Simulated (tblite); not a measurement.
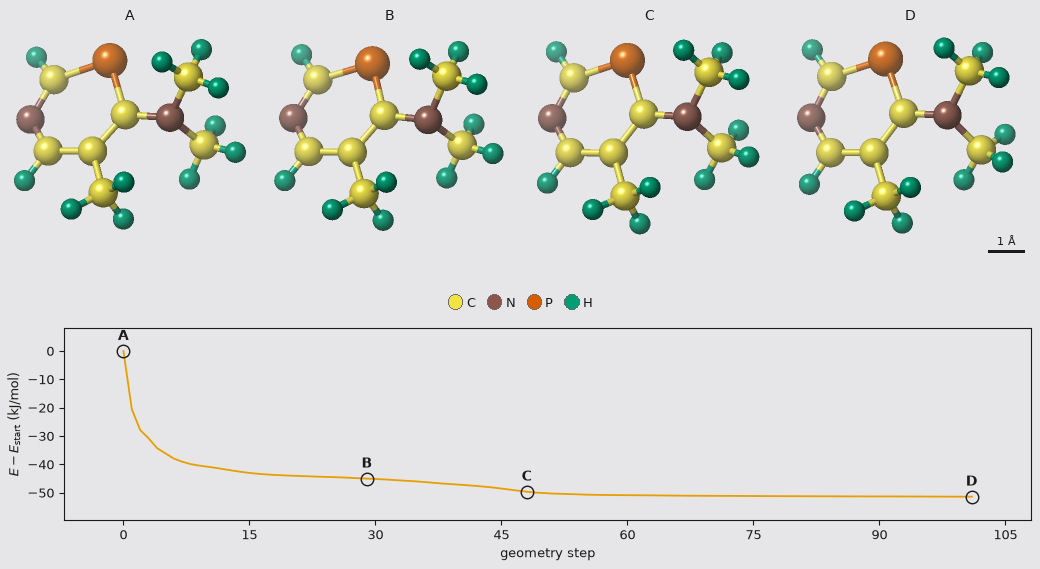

Frames of a relaxation of C$_{7}$H$_{11}$N$_{2}$P, marked on the history of the run. The picture is a ball-and-stick view, seen at a tilt.

Method: GFN2-xTB geometry optimisation, gas phase (tblite). 

Question: What happens along the run?

Answer: The largest move after the best rigid fit is that of an H atom, 0.78 Å. Largest moves by element: H 0.78 Å, C 0.42 Å, P 0.30 Å, N 0.12 Å. Some distances before and after: C–P 1.867 → 1.771 Å, C–P 1.821 → 1.738 Å, C–N 1.352 → 1.309 Å, C–C 1.417 → 1.389 Å. Among the angles between lasting bonds that change: C–N–C 116.2° → 111.9°, C–N–C 114.8° → 118.8°, P–C–H 119.2° → 116.1°. Among other motions, torsion angles change about C–N by about 25°, C–N by about 25°. After 101 geometry steps the energy has fallen by 51.4 kJ/mol. From step 0 to 29: an H atom moves most (0.25 Å), energy −45.0 kJ/mol. From step 29 to 48: H atoms move most (0.36 Å), energy −4.61 kJ/mol. From step 48 to 101: H atoms move most (0.31 Å), energy −1.77 kJ/mol.

```tsv
step	E − E(0), kJ/mol
0	0.00
1	-20.52
2	-27.86
3	-30.79
4	-34.23
5	-36.08
6	-37.92
7	-39.03
8	-39.88
9	-40.38
10	-40.79
15	-42.99
20	-43.95
24	-44.37
29	-44.99
34	-45.81
39	-46.93
44	-48.14
48	-49.59
53	-50.44
58	-50.77
63	-50.90
67	-51.01
72	-51.09
77	-51.16
82	-51.21
87	-51.26
91	-51.27
96	-51.32
101	-51.36
```
